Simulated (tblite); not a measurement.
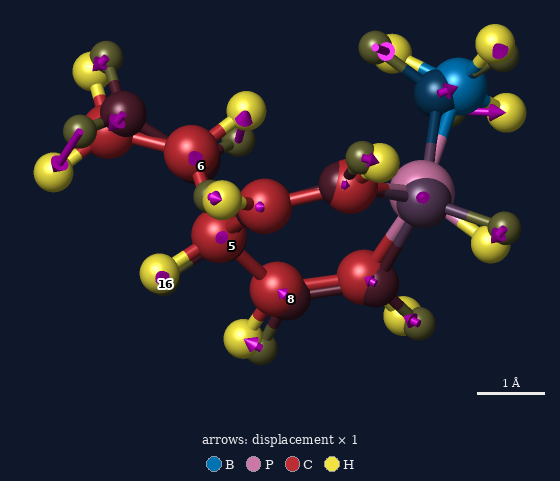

A relaxation of C7H12BP. The starting structure is drawn faded, the final one solid; purple arrows show the displacements, at their true length. The two geometries are superimposed by the best rigid fit.

The picture is a ball-and-stick view, seen face on.

All numbers below come from tblite 0.8.0, GFN2-xTB geometry optimisation, gas phase. 

Describe the change and its energy.

Over 116 geometry steps the energy falls by 49.4 kJ/mol. The atom that moves furthest after the best rigid fit is an H atom (1.06 Å). Largest moves by element: H 1.06 Å, C 0.41 Å, B 0.34 Å, P 0.22 Å. Among the contacts that change: C–C 1.529 → 1.503 Å, C–C 1.342 → 1.318 Å, B–P 1.902 → 1.926 Å, C–P 1.783 → 1.799 Å. Bond angles that change, for instance: C–P–H 111.8° → 99.8°, C–P–H 111.4° → 100.0°, B–P–C 109.8° → 120.2°. Among other motions, torsion angles change about C–C by about 40°, B–P by about 35°.

Time and hardware: the GFN2-xTB geometry optimisation behind this (21 atoms in its input) needed 0.83 s of wall time on one thread of Arm Neoverse V2, with a peak memory of 0.18 GiB. The host was shared, so the time is rough.
